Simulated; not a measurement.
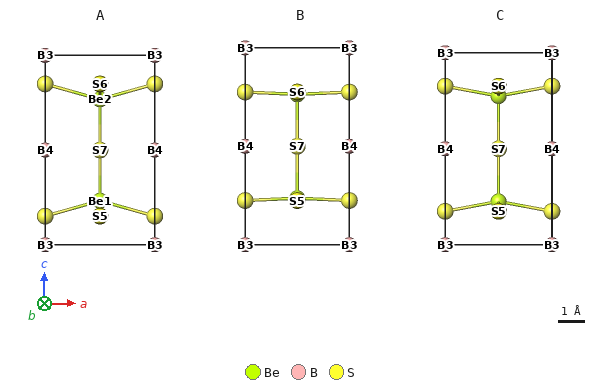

3 geometries from one relaxation of solid Be₂B₂S₅ (a generated structure, set up in P4/mmm) (coarse preliminary run), in shuffled order. The picture is a ball-and-stick view of the cell of the calculation, seen along the b axis.

Level of theory: DFT PBE, scalar-relativistic, plane waves, PAW. Set-up: plane-wave cutoff 420 eV; k-point mesh 4 × 4 × 2; occupations gaussian; smearing width 0.1 eV; no spin polarisation; cell and atoms relaxed; force threshold 0.04 eV/Å; at most 70 steps.

Put them in the order of the run, from the start to the converged end.

Answer. B, C, A. They are steps 0, 2, 7, at +259 meV per atom, +58.5 meV per atom relative to the last. The energy falls by 259 meV per atom in 6 accepted moves (7 points after the start). The largest force component goes from 1.2 to 0.039 eV/Å. The pressure goes from 6.54 to 0.06 GPa. The SCF was repeated once at an unchanged geometry on a basis and grid sized afresh for the cell, which shifted the energy by 0.3 meV per atom at most. The largest moves relative to the cell, 0.55 Å, are those of S atoms. By element the largest moves are S 0.55 Å, Be 0.03 Å. B stays in place. Cell: a = b 4.080 → 4.293 Å (+5.2 %), c 7.707 → 7.413 Å (−3.8 %). Volume +6.5 %. Among the contacts that change: S–S 3.460 → 2.237 Å, Be–S 2.042 → 2.230 Å, Be–S 2.033 → 1.984 Å. New near contacts form: S–S (3.46 → 2.24 Å). Bond angles that change, for instance: Be–S–Be 174.9° → 148.6°, S–Be–S 174.9° → 148.6°, S–Be–S 92.5° → 105.7°. The space group stays P4/mmm (No. 123). Cost: 47 s on 1 thread of Arm Neoverse N1, with other jobs on the host, peak memory 0.37 GiB.

Limits of the set-up: the k-point mesh may be coarse for a cell with partly filled bands.
